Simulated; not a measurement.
# Gaps and decay in AlN/GaN stacks, part 2 of 5

Aim: gap, minibands and decay constants of AlN/GaN superlattices of several periods. The crystals are AlN zinc blende(111) and GaN zinc blende(111), on a common net of side 3.164 Å (+1.7 % and -1.7 % against typed lattice constants near PBE's). Layer spacings come from each crystal relaxed along the normal on that net, and the joins take bond lengths estimated from both crystals. The stacks are then relaxed. The first steps treat the bulk crystals alone.

PBE DFT, plane waves, PAW files (the session's first sound run).

So far, gap on path (eV): step 3 (the bulk crystal and its band edges, strain 0.0169, crystal …) 3.18.

### 4. Relaxing along the normal, strain -0.0166, crystal GaN zinc blende(111)

System of this step: GaN. Symmetry: R3m, No. 160, trigonal system. The conventional cell has a = 3.164 Å, b = 3.164 Å, c = 7.972 Å, α = 90.00°, β = 90.00°, γ = 120.00°. Ga has 4 N at 1.94 to 1.99 Å nearest. N has 4 Ga at 1.94 to 1.99 Å nearest. Farther neighbours and most contacts between anions are not listed.

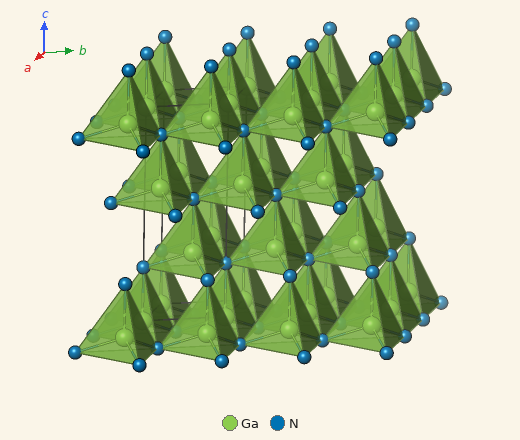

The cell of this step (gallium green, nitrogen blue). 2×3×1 cells are drawn. Some periodic images of atoms are drawn too.

The crystal is held to the common net and relaxed along the normal.

The input, input.yaml:

```yaml
crystal:
  lattice:
    - [3.164, 0.0, 0.0]
    - [-1.582, 2.7401043776, 0.0]
    - [0.0, 0.0, 7.9722831142]
  atoms:
    - { symbol: Ga, position: [0.0, 0.0, 0.0] }
    - { symbol: "N", position: [0.0, 0.0, 0.25] }
    - { symbol: Ga, position: [0.3333333333, 0.6666666667, 0.3333333333] }
    - { symbol: "N", position: [0.3333333333, 0.6666666667, 0.5833333333] }
    - { symbol: Ga, position: [0.6666666667, 0.3333333333, 0.6666666667] }
    - { symbol: "N", position: [0.6666666667, 0.3333333333, 0.9166666667] }
kpoints:
  mp_grid: { grid: [8, 8, 4] }
scf:
  occupations: { method: fixed }
  max_iter: 120
hamiltonian:
  xc: pbe
output: {}
relax:
  f_tol: 0.01
  max_steps: 40
  cell: { fix: [a, b, angles] }
```

Started as:

```console
> dft run input.yaml --threads 4 --pin off --max-ram 10240MiB --backend cpu --events-out ev --progress --plain --runs-dir out
```

Numbers of over 12 decimals in the logs are rounded to 6 here.

What it wrote:

```text
[...]
Crystal: 6 atoms, lattice volume = 69.117 Å³
Basis set: ecut = 420 eV, 1347 PW (Γ), exchange–correlation on 48×48×108 points (8 copies of the dense FFT grid, shifted against one another)
Bands: 33, of which v1, the nominal top of the filled ones, is band 27 counted from 1 (26 counted from 0)
Symmetry: 18 space group operations
[...]
k-points: 35 of 256 (time reversal used)
[...]
SCF iter   1: F=—  HF=-12503.662907 eV  |F-HF|=—  |Δ(HF+E_count)|=         —  Δρ=6.87e-4  dr2=1.15e-4  ethr=1.77e-3  ⟨swp⟩=4.9  Hψ=3753  notcnv=0  defer=123
[...]
SCF iter   6: F=-12503.663860 eV  HF=-12503.663860 eV  |F-HF|=2.24e-10  |Δ(HF+E_count)|=   1.03e-7  Δρ=4.99e-6  dr2=1.40e-8  ethr=1.84e-10  ⟨swp⟩=2.6  Hψ=3979  notcnv=0
SCF 1 converged in 6 iterations: F = -12503.663860 eV  dr2 = 1.40e-8
[...]
relax step   1: F+E_penalty+E_count = -12503.66386048 eV  Δ(F+E_penalty+E_count) = +0.000e0 eV  max|allowed force component| = 2.368e-1 eV/Å  Δτ_max = 0.0000 Å  P = +3.978 GPa  Ω = 69.117 Å³  fix = [a, b, alpha, beta, gamma]  reactions: a +7.433, b +7.433 GPa  (6 SCF iters, dr2 threshold 1.00e-7 eV, accepted)
Crystal: 6 atoms, lattice volume = 68.902 Å³
Basis set: ecut = 420 eV, 1335 PW (Γ), exchange–correlation on 48×48×108 points (8 copies of the dense FFT grid, shifted against one another)
[...]
SCF iter   4: F=-12503.669892 eV  HF=-12503.669892 eV  |F-HF|=7.90e-8  |Δ(HF+E_count)|=   3.96e-7  Δρ=2.55e-5  dr2=3.64e-7  ethr=1.11e-9  ⟨swp⟩=3.0  Hψ=4974  notcnv=0
SCF 2 converged in 4 iterations: F = -12503.669892 eV  dr2 = 3.64e-7
relax step   2: F+E_penalty+E_count = -12503.66989196 eV  Δ(F+E_penalty+E_count) = -6.031e-3 eV  max|allowed force component| = 1.775e-1 eV/Å  Δτ_max = 0.0019 Å  P = +4.504 GPa  Ω = 68.902 Å³  energy of the carried Pulay correction = +6.832e-4 eV  fix = [a, b, alpha, beta, gamma]  reactions: a +7.507, b +7.507 GPa  (4 SCF iters, dr2 threshold 6.00e-7 eV, accepted)
Crystal: 6 atoms, lattice volume = 68.722 Å³
[...]
SCF iter   5: F=-12503.674892 eV  HF=-12503.674892 eV  |F-HF|=3.95e-7  |Δ(HF+E_count)|=   3.07e-7  Δρ=1.98e-5  dr2=1.51e-7  ethr=1.11e-9  ⟨swp⟩=4.0  Hψ=4061  notcnv=0
SCF 3 converged in 5 iterations: F = -12503.674892 eV  dr2 = 1.51e-7
relax step   3: F+E_penalty+E_count = -12503.67489173 eV  Δ(F+E_penalty+E_count) = -5.000e-3 eV  max|allowed force component| = 4.586e-3 eV/Å  Δτ_max = 0.0068 Å  P = +4.887 GPa  Ω = 68.722 Å³  energy of the carried Pulay correction = +1.254e-3 eV  fix = [a, b, alpha, beta, gamma]  reactions: a +7.180, b +7.180 GPa  (5 SCF iters, dr2 threshold 6.00e-7 eV, accepted)
[...]
relax step   4: F+E_penalty+E_count = -12503.67477441 eV  Δ(F+E_penalty+E_count) = +1.173e-4 eV  max|allowed force component| = 1.919e-4 eV/Å  Δτ_max = 0.0005 Å  P = +4.727 GPa  Ω = 68.777 Å³  energy of the carried Pulay correction = +1.078e-3 eV  fix = [a, b, alpha, beta, gamma]  reactions: a +7.091, b +7.091 GPa  (4 SCF iters, dr2 threshold 2.26e-7 eV, accepted)
[...]
SCF iter   6: F=-12503.673932 eV  HF=-12503.673932 eV  |F-HF|=3.64e-12  |Δ(HF+E_count)|=  1.24e-10  Δρ=8.94e-8  dr2=3.57e-12  ethr=1.00e-12  ⟨swp⟩=4.0  Hψ=4128  notcnv=0
SCF 5 converged in 6 iterations: F = -12503.673932 eV  dr2 = 3.57e-12
relax step   5: F+E_penalty+E_count = -12503.67393228 eV  Δ(F+E_penalty+E_count) = +8.421e-4 eV  max|allowed force component| = 4.312e-4 eV/Å  Δτ_max = 0.0000 Å  P = +4.708 GPa  Ω = 68.777 Å³  fix = [a, b, alpha, beta, gamma]  reactions: a +7.082, b +7.082 GPa  stress off target by 4.04e-2 GPa on what of the cell is left free  SCF on the basis re-selected at this cell (its energy is not comparable with the rows above)  (6 SCF iters)
basis re-selected at this cell: Δ(F+E_penalty+E_count) = +8.421e-4 eV, ΔP = -0.020 GPa vs the last step (what re-selecting the basis moved, of the pressure what is left beyond the Pulay correction that the steps carried, after the strain that the cell walked since its last selection, with what the two solves' SCF thresholds leave and, on support functions, any second-order correction that the steps lacked; it is no m [...]
SCF converged after 6 iterations
Free energy (F): -12503.673932 eV
[...]
Internal energy: -12503.673932 eV  (E = F + TS)
E sigma→0 (E₀):  -12503.673932 eV
Fermi energy:    9.678963 eV
[...]
--- Forces (eV/Å), atoms counted from 1 ---
  atom   1  Ga     0.00000000     0.00000000     0.00043062
  atom   2  N      0.00000000    -0.00000000    -0.00043170
  atom   3  Ga     0.00000000     0.00000000     0.00043062
  atom   4  N      0.00000000    -0.00000000    -0.00043170
  atom   5  Ga     0.00000000     0.00000000     0.00043062
  atom   6  N      0.00000000    -0.00000000    -0.00043170
  max |Σ_I F_I| component: 3.24e-6 eV/Å
--- Stress (GPa, compression-positive) ---
        7.081761       0.000000      -0.000000
       -0.000000       7.081761      -0.000000
       -0.000000      -0.000000      -0.040406
  P = ⅓ Tr σ = 4.7077 GPa (47.077 kbar)
--- Relaxed structure (4 steps of the walk, 4 accepted, 1 SCFs on fresh bases) ---
[...]
cell:  # Å, volume = 68.7772 Å³
    - [3.164000, 0, 0]
    - [-1.582000, 2.740104, 0]
    - [0, 0, 7.933064]
  atoms:
    - { symbol: Ga, position: [2.1299570034280632e-19, 0, 0.0011421] }
    - { symbol: N, position: [-2.1299570034280622e-19, 0, 0.248858] }
    - { symbol: Ga, position: [0.333333, 0.666667, 0.334475] }
    - { symbol: N, position: [0.333333, 0.666667, 0.582191] }
    - { symbol: Ga, position: [0.666667, 0.333333, 0.667809] }
    - { symbol: N, position: [0.666667, 0.333333, 0.915525] }
```

It took 6.9 s on 4 threads of Intel Xeon Platinum 8488C (Sapphire Rapids), shared host; peak memory 0.4 GiB.

The steps of the relaxation:

```
step  energy less that of the first step (eV)  largest force component (eV/Å)  pressure (GPa)  volume (Å³)
   1                                   0.0000                          0.2368            3.98        69.12
   2                                  -0.0060                          0.1775            4.50        68.90
   3                                  -0.0110                          0.0046            4.89        68.72
   4                                  -0.0109                          0.0002            4.73        68.78
  5*                                  -0.0101                          0.0004            4.71        68.78
```

Relaxation steps marked * repeat the geometry before them on a plane-wave basis chosen anew for their cell, so energy and pressure can jump there.

The run keeps the 18 symmetry operations that it works with, so distortions that break them were not tested.

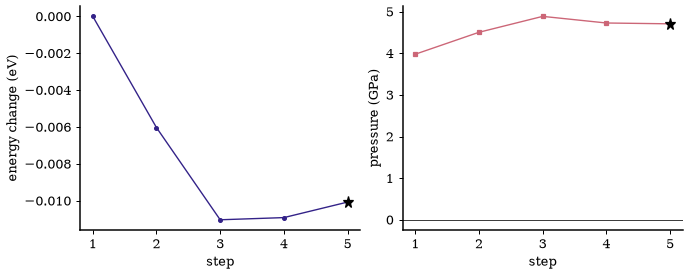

Energy and pressure along the relaxation. Stars mark steps on a basis chosen anew.

```
conventional cell, symmetrised  before  after  change
                         a (Å)   3.164  3.164  +0.0 %
                         b (Å)   3.164  3.164  +0.0 %
                         c (Å)   7.972  7.933  -0.5 %
              volume (Å³/atom)   11.52  11.46  -0.5 %
```

The relaxed structure:

```cif
data_structure
_symmetry_space_group_name_H-M 'P 1'
_symmetry_Int_Tables_number 1
_cell_length_a 3.1640
_cell_length_b 3.1640
_cell_length_c 7.9331
_cell_angle_alpha 90.000
_cell_angle_beta 90.000
_cell_angle_gamma 120.000
_cell_volume 68.78
loop_
_atom_site_label
_atom_site_type_symbol
_atom_site_fract_x
_atom_site_fract_y
_atom_site_fract_z
_atom_site_occupancy
Ga1 Ga 0.00000 0.00000 0.00114 1
N2 N 0.00000 0.00000 0.24886 1
Ga3 Ga 0.33333 0.66667 0.33448 1
N4 N 0.33333 0.66667 0.58219 1
Ga5 Ga 0.66667 0.33333 0.66781 1
N6 N 0.66667 0.33333 0.91552 1
```

Numbers from this step:

- free energy: -12503.6739 eV
- Fermi energy: 9.679 eV
- pressure: 4.708 GPa

The relaxation ends with a largest force component of 4.3e-4 eV/Å.

### 5. The bulk crystal and its band edges, strain -0.0166, crystal GaN zinc blende(111)

The band edges of the next crystal.

The input, input.yaml:

```yaml
crystal:
  lattice:
    - [3.164, 0.0, 0.0]
    - [-1.582, 2.7401043776, 0.0]
    - [0.0, 0.0, 7.9330641038]
  atoms:
    - { symbol: Ga, position: [0.0, 0.0, 0.0011421039] }
    - { symbol: "N", position: [0.0, 0.0, 0.2488578961] }
    - { symbol: Ga, position: [0.3333333333, 0.6666666667, 0.3344754373] }
    - { symbol: "N", position: [0.3333333333, 0.6666666667, 0.5821912294] }
    - { symbol: Ga, position: [0.6666666667, 0.3333333333, 0.6678087706] }
    - { symbol: "N", position: [0.6666666667, 0.3333333333, 0.9155245627] }
kpoints:
  mp_grid: { grid: [12, 12, 4] }
  band_path: { path: [VBM, CBM], npoints: 24 }
scf:
  occupations: { method: fixed }
  max_iter: 120
hamiltonian:
  xc: pbe
output:
  eigenvalues: true
checkpoint:
  write: GaN.run
  compress: false
  write_wavefunctions: false
```

What it wrote:

```text
[...]
Crystal: 6 atoms, lattice volume = 68.777 Å³
Basis set: ecut = 420 eV, 1335 PW (Γ)
Bands: 33, of which v1, the nominal top of the filled ones, is band 27 counted from 1 (26 counted from 0)
Symmetry: 18 space group operations
[...]
k-points: 69 of 576 (time reversal used)
[...]
SCF iter   1: F=—  HF=-12503.673743 eV  |F-HF|=—  |Δ(HF+E_count)|=         —  Δρ=6.78e-4  dr2=1.13e-4  ethr=1.77e-3  ⟨swp⟩=4.9  Hψ=7390  notcnv=0  defer=237
[...]
SCF iter   6: F=-12503.674668 eV  HF=-12503.674668 eV  |F-HF|=2.09e-9  |Δ(HF+E_count)|=   1.10e-7  Δρ=4.37e-6  dr2=1.05e-8  ethr=1.66e-10  ⟨swp⟩=6.2  Hψ=8079  notcnv=0
SCF 1 converged in 6 iterations: F = -12503.674668 eV  dr2 = 1.05e-8
[...]
SCF converged after 6 iterations
Free energy (F): -12503.674668 eV
[...]
Internal energy: -12503.674668 eV  (E = F + TS)
E sigma→0 (E₀):  -12503.674668 eV
Fermi energy:    9.678490 eV
[...]
--- Band table (eV; the first three rows and the last of 69) ---
  k-point 0: bands = [... 23 lower, 8.9716, 9.5198, 9.6785, 9.6785, 11.3160, 14.2336, 14.2336, 18.1482, ... 2 higher]
  k-point 1: bands = [... 23 lower, 9.1906, 9.1906, 9.6089, 9.6089, 11.9989, 13.7703, 14.4230, 18.1978, ... 2 higher]
  k-point 2: bands = [... 23 lower, 9.4253, 9.4253, 9.4253, 9.4253, 12.9870, 12.9870, 14.4666, 18.2393, ... 2 higher]
  k-point 68: bands = [... 23 lower, 5.8996, 7.2132, 7.2132, 7.2132, 16.0603, 16.0603, 16.0603, 17.0176, ... 2 higher]
```

The job ended after 6.9 s (4 threads; peak memory 0.42 GiB).

This step gave:

| Item | Value |
| --- | --- |
| free energy | -12503.6747 eV |
| Fermi energy | 9.678 eV |
| gap on the k-mesh | 1.638 eV |
| gap on path | 1.638 eV, by band count; negative where bands overlap |
| edge places on path | 0, 0 1/A along the path |

Levels at VBM (eV): -5.54, -5.54, -0.71, -0.71, -0.71, -0.71, -0.16, 0.00, 0.00, 1.64, 4.56, 4.56.

The searched edges give 1.64 eV, as on the mesh.

### 6. Relaxing the interfaces, stack AlN 2 / GaN 4, atomic layers of each crystal 2×4

System of this step: AlN (2) / GaN (4). The cell holds 6 atoms: 3 N, 1 Al and 2 Ga. Cell: a = 3.164 Å, b = 3.164 Å, c = 7.817 Å, α = 90.0°, β = 90.0°, γ = 120.0°. Regions: 0: AlN, 2 atoms (1 N and 1 Al); 1: GaN, 4 atoms (2 N and 2 Ga). The structure's axis is c.

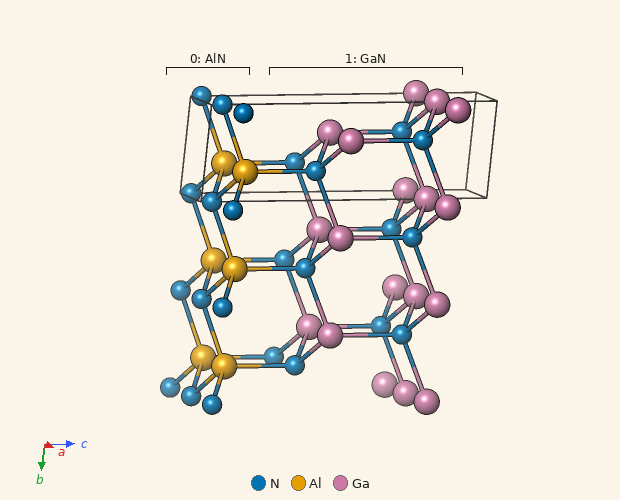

The cell of this step (nitrogen blue, aluminium orange, gallium pink). Bonds to atoms that aren't drawn are left out. 2×3×1 cells are drawn. Some periodic images of atoms are drawn too.

The stack is relaxed at a fixed cell, since the spacings at the joins were only estimated. The total length stays as laid.

The input, input.yaml:

```yaml
crystal:
  lattice:
    - [3.164, 0.0, 0.0]
    - [-1.582, 2.7401043776, 0.0]
    - [0.0, 0.0, 7.8168405243]
  atoms:
    - { symbol: "N", position: [0.0, 0.0, 0.0] }
    - { symbol: Al, position: [0.3333333333, 0.6666666667, 0.0790951654] }
    - { symbol: "N", position: [0.3333333333, 0.6666666667, 0.3263179451] }
    - { symbol: Ga, position: [0.6666666667, 0.3333333333, 0.4132084785] }
    - { symbol: "N", position: [0.6666666667, 0.3333333333, 0.6646073976] }
    - { symbol: Ga, position: [0.0, 0.0, 0.751497931] }
kpoints:
  mp_grid: { grid: [12, 12, 4] }
scf:
  occupations: { method: fixed }
  max_iter: 120
hamiltonian:
  xc: pbe
output:
  eigenvalues: false
  forces: true
relax:
  f_tol: 0.02
  max_steps: 40
```

What it wrote:

```text
settings of this run that can trade accuracy for cost: output.eigenvalues: false. Do not mix this run's numbers with those of runs without the same settings; the input reference describes each key
[...]
Crystal: 6 atoms, lattice volume = 67.770 Å³
Basis set: ecut = 420 eV, 1299 PW (Γ), exchange–correlation on 48×48×108 points (8 copies of the dense FFT grid, shifted against one another)
Bands: 28, of which v1, the nominal top of the filled ones, is band 22 counted from 1 (21 counted from 0)
Symmetry: 6 space group operations
[...]
k-points: 69 of 576 (time reversal used)
[...]
SCF iter   1: F=—  HF=-9259.967458 eV  |F-HF|=—  |Δ(HF+E_count)|=         —  Δρ=1.25e-3  dr2=3.61e-3  ethr=1.77e-3  ⟨swp⟩=4.8  Hψ=7058  notcnv=0  defer=271
[...]
SCF iter   6: F=-9259.967141 eV  HF=-9259.967141 eV  |F-HF|=8.60e-8  |Δ(HF+E_count)|=   6.42e-7  Δρ=1.69e-5  dr2=1.33e-7  ethr=4.77e-9  ⟨swp⟩=2.0  Hψ=6714  notcnv=0
SCF 1 converged in 6 iterations: F = -9259.967141 eV  dr2 = 1.33e-7
[...]
relax step   1: F+E_penalty+E_count = -9259.96714124 eV  Δ(F+E_penalty+E_count) = +0.000e0 eV  max|allowed force component| = 6.544e-1 eV/Å  Δτ_max = 0.0000 Å  (6 SCF iters, dr2 threshold 1.00e-5 eV, accepted)
[...]
SCF iter   4: F=-9259.981584 eV  HF=-9259.981587 eV  |F-HF|=2.75e-6  |Δ(HF+E_count)|=   7.35e-6  Δρ=7.59e-5  dr2=5.97e-6  ethr=6.08e-8  ⟨swp⟩=4.0  Hψ=6503  notcnv=0
SCF 2 converged in 4 iterations: F = -9259.981584 eV  dr2 = 5.97e-6
relax step   2: F+E_penalty+E_count = -9259.98158416 eV  Δ(F+E_penalty+E_count) = -1.444e-2 eV  max|allowed force component| = 2.969e-1 eV/Å  Δτ_max = 0.0173 Å  (4 SCF iters, dr2 threshold 2.68e-5 eV, accepted)
SCF iter   1: F=—  HF=-9259.986877 eV  |F-HF|=—  |Δ(HF+E_count)|=         —  Δρ=1.67e-3  dr2=2.95e-3  ethr=5.89e-5  ⟨swp⟩=3.2  Hψ=4650  notcnv=0  defer=138
[...]
SCF iter   5: F=-9259.986060 eV  HF=-9259.986063 eV  |F-HF|=3.00e-6  |Δ(HF+E_count)|=   4.76e-7  Δρ=4.85e-5  dr2=1.75e-6  ethr=1.25e-8  ⟨swp⟩=4.0  Hψ=6597  notcnv=0
SCF 3 converged in 5 iterations: F = -9259.986060 eV  dr2 = 1.75e-6
[...]
relax step   3: F+E_penalty+E_count = -9259.98606009 eV  Δ(F+E_penalty+E_count) = -4.476e-3 eV  max|allowed force component| = 1.712e-2 eV/Å  Δτ_max = 0.0138 Å  (5 SCF iters, dr2 threshold 5.51e-6 eV, accepted)
[...]
SCF iter   4: F=-9259.986062 eV  HF=-9259.986062 eV  |F-HF|=3.25e-8  |Δ(HF+E_count)|=   2.03e-9  Δρ=6.42e-6  dr2=4.07e-8  ethr=2.27e-10  ⟨swp⟩=4.0  Hψ=6146  notcnv=0
SCF 4 converged in 4 iterations: F = -9259.986062 eV  dr2 = 4.07e-8
relax step   4: F+E_penalty+E_count = -9259.98606205 eV  Δ(F+E_penalty+E_count) = -1.964e-6 eV  max|allowed force component| = 1.755e-2 eV/Å  Δτ_max = 0.0000 Å  (4 SCF iters, accepted)
SCF converged after 4 iterations
Free energy (F): -9259.986062 eV
[...]
Internal energy: -9259.986062 eV  (E = F + TS)
E sigma→0 (E₀):  -9259.986062 eV
Fermi energy:    8.729237 eV
[...]
--- Forces (eV/Å), atoms counted from 1 ---
  atom   1  N      0.00000000    -0.00000000     0.01471185
  atom   2  Al     0.00000000     0.00000000    -0.01756152
  atom   3  N      0.00000000    -0.00000000     0.00683376
  atom   4  Ga     0.00000000     0.00000000    -0.00885721
  atom   5  N      0.00000000    -0.00000000     0.00100795
  atom   6  Ga     0.00000000     0.00000000     0.00380726
  max |Σ_I F_I| component: 5.79e-5 eV/Å
--- Relaxed structure (4 steps of the walk, 4 accepted, 0 SCFs on fresh bases) ---
  F+E_penalty+E_count = -9259.98606205 eV   max|allowed force component| = 1.755e-2 eV/Å
  atoms:
    - { symbol: N, position: [7.27588140920309e-19, 0, 0.00397898] }
    - { symbol: Al, position: [0.333333, 0.666667, 0.080910] }
    - { symbol: N, position: [0.333333, 0.666667, 0.323805] }
    - { symbol: Ga, position: [0.666667, 0.333333, 0.412023] }
    - { symbol: N, position: [0.666667, 0.333333, 0.663370] }
    - { symbol: Ga, position: [-1.5689475163064366e-19, 0, 0.750640] }
[...]
```

It took 7.8 s on 4 threads; peak memory 0.44 GiB; 29 s of CPU time.

Step by step:

```
step  energy less that of the first step (eV)  largest force component (eV/Å)
   1                                   0.0000                          0.6544
   2                                  -0.0144                          0.2969
   3                                  -0.0189                          0.0171
   4                                  -0.0189                          0.0176
```

Forces are held to the 6 operations that the run works with; a distortion that breaks them can't arise in this run.

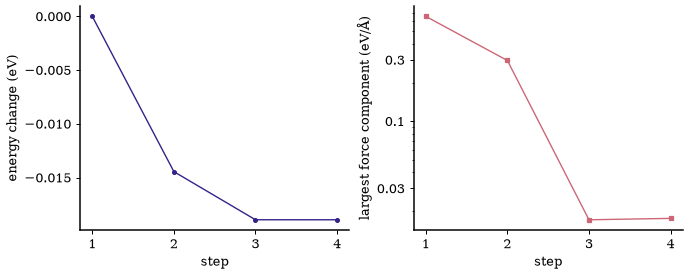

Energy and largest force along the relaxation.

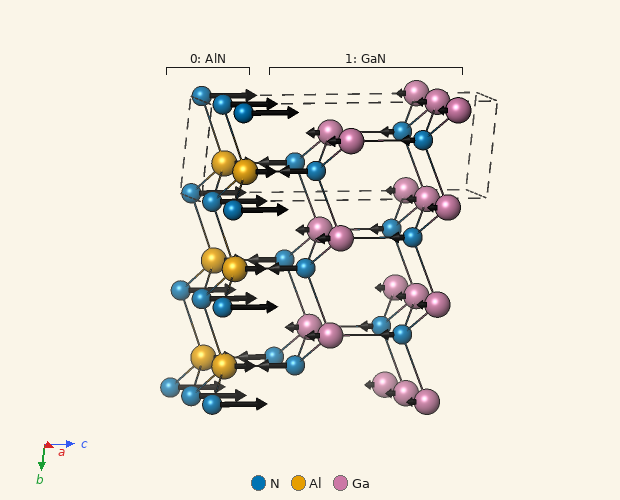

Displacements in the relaxation, exaggerated; the longest in the cell stands for 0.03 Å. Bonds to atoms that aren't drawn are left out. 2×3×1 cells are drawn. Some periodic images of atoms are drawn too.

The atoms that moved most (Å):

```
atom     dx     dy      dz  length
  N1  0.000  0.000   0.031   0.031
  N3  0.000  0.000  -0.020   0.020
 Al2  0.000  0.000   0.014   0.014
  N5  0.000  0.000  -0.010   0.010
 Ga4  0.000  0.000  -0.009   0.009
 Ga6  0.000  0.000  -0.007   0.007
```

The relaxed structure:

```xyz
6
Lattice="3.1640 0.0000 0.0000 -1.5820 2.7401 0.0000 0.0000 0.0000 7.8168" Properties=species:S:1:pos:R:3 pbc="T T T"
N     0.0000    0.0000    0.0311
Al    0.0000    1.8267    0.6325
N     0.0000    1.8267    2.5311
Ga    1.5820    0.9134    3.2207
N     1.5820    0.9134    5.1855
Ga    0.0000    0.0000    5.8676
```

Numbers from this step:

```
free energy  : -9259.9861 eV
Fermi energy : 8.729 eV
```

The largest force component on a free atom ends at 0.018 eV/Å.

(Continued in part 3 of 5.)

[Logs are printed without paths, hosts, clocks, repeated set-up lines and the standing remarks that a program may print on its own settings, such as how far it seeks lower states.]

[Hosts, paths, dates, database ids (printed as entryN), source tags and the programs' standing remarks are cut or masked in the printed files.]
